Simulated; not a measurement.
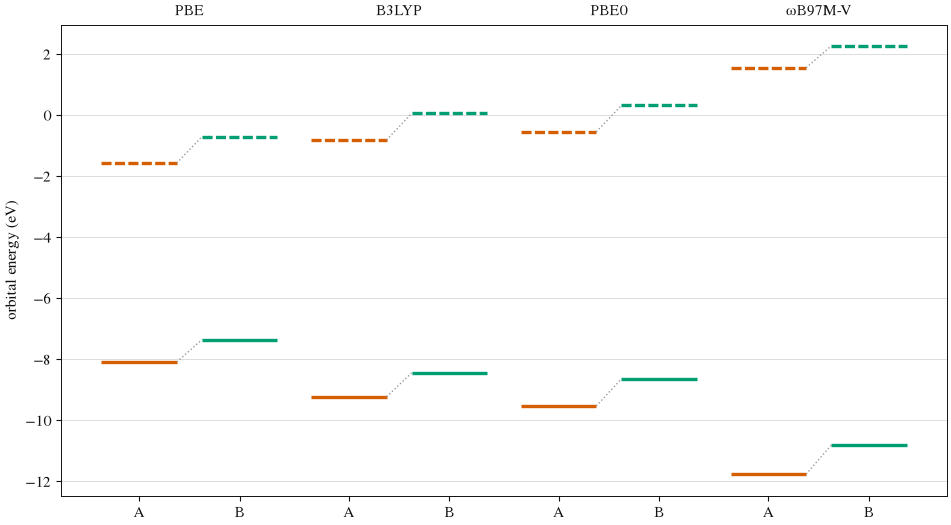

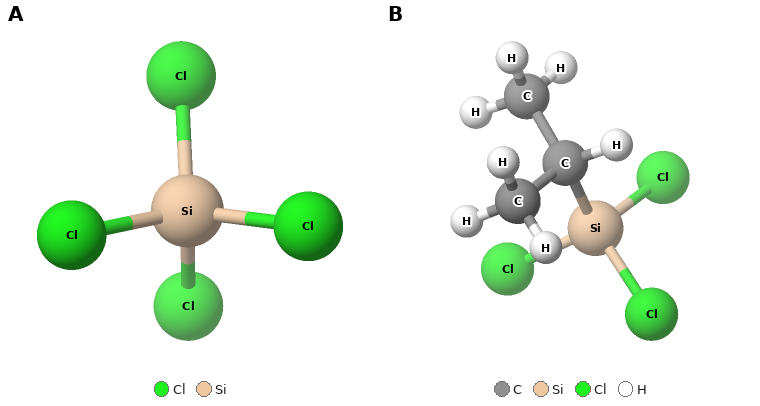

One change: A, SiCl₄ (SMILES Cl[Si](Cl)(Cl)Cl), becomes B, C₃H₇Cl₃Si (SMILES CC(C)[Si](Cl)(Cl)Cl). Cl on Si is replaced by C₃H₇. HOMO (solid) and LUMO (dashed) computed in def2-TZVPP at PBE0-D4/def2-TZVP geometries, both minima by their frequencies, gas phase. Empty levels above zero depend strongly on the basis.

**What does the change do to HOMO and LUMO?**

PBE: the HOMO rises by 0.73 eV, the LUMO rises by 0.87 eV, and the separation goes from 6.52 to 6.65 eV. B3LYP: the HOMO rises by 0.78 eV, the LUMO rises by 0.88 eV, and the separation goes from 8.41 to 8.50 eV. PBE0: the HOMO rises by 0.89 eV, the LUMO rises by 0.87 eV, and the separation goes from 8.98 to 8.96 eV. ωB97M-V: the HOMO rises by 0.95 eV, the LUMO rises by 0.72 eV, and the separation goes from 13.31 to 13.08 eV.

**Do the functionals agree on the effect?**

They agree on the direction for both levels; the HOMO shift lies between 0.73 and 0.95 eV and the LUMO shift between 0.72 and 0.88 eV, while the separations themselves differ by up to 6.8 eV between functionals.
